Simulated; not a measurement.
# Relaxation around N on the As site in GaAs

N on the As site in GaAs, a crystal with space group F4̄3m: neutral, in a supercell of 54 atoms. The atoms were relaxed with r²SCAN.

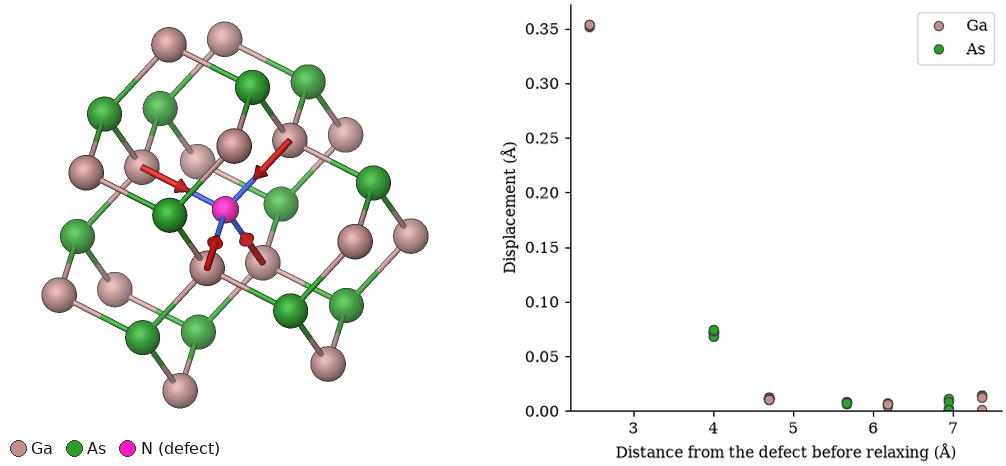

Left: the surroundings of the defect before relaxing, with arrows 4 times as long as the displacements. Right: how far each other atom moves.

The nearest neighbours of the N atom are four Ga. Their distance from it shrinks from 2.45 to 2.10 Å on average. The largest displacement of another atom is 0.35 Å; beyond 6.0 Å, half the shortest distance between a defect and its periodic image, no atom moves by more than 0.02 Å.

The run (relaxation of atoms, r2SCAN, Ga27As26N, 54 atoms, k-mesh 2×2×2, cutoff 500 eV) took 15 min on 4 threads of Arm Neoverse V2, shared host.
